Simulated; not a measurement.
```sh
dft run in.yaml --threads 2 --pin off --events-out ev --progress --plain --max-ram 4352MiB
```

```yaml
crystal:
  periodic: [false, false, false]
  atoms:
    - {symbol: B, position_ang: [-0.655977, -1.112720, 0.242400]}
    - {symbol: O, position_ang: [0.420889, -0.144181, 0.138235]}
    - {symbol: B, position_ang: [0.337439, 1.221680, -0.347583]}
    - {symbol: H, position_ang: [-0.322339, -2.159799, 0.673202]}
    - {symbol: H, position_ang: [-1.700843, -0.704797, -0.119516]}
    - {symbol: H, position_ang: [1.301530, -0.445584, 0.428403]}
    - {symbol: H, position_ang: [1.364196, 1.803606, -0.328178]}
    - {symbol: H, position_ang: [-0.744893, 1.541794, -0.686962]}
basis:
  gaussian: {orbitals: def2-TZVPP}
total_charge: 1
hamiltonian: {xc: pbe0, dispersion: d4}
output: {orbitals: {seedname: orbitals}}
```

Work out the structure from the coordinates.

Formula B₂H₅O⁺. This geometry has C2v symmetry. All atoms lie on one plane. Coordination: 2 B trigonal planar; 1 O trigonal planar.

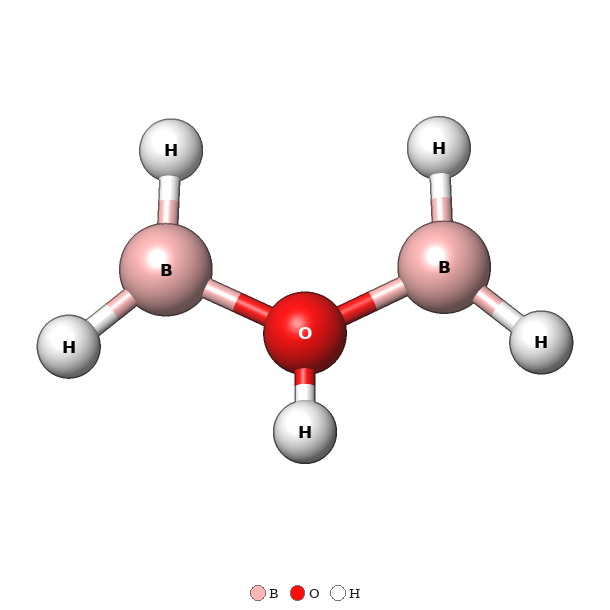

The PBE0-D4/def2-TZVPP run behind this (8 atoms in its input) took 1.9 s (wall time) on 2 threads of Arm Neoverse V1. The host was shared with other jobs. The program was a development build.
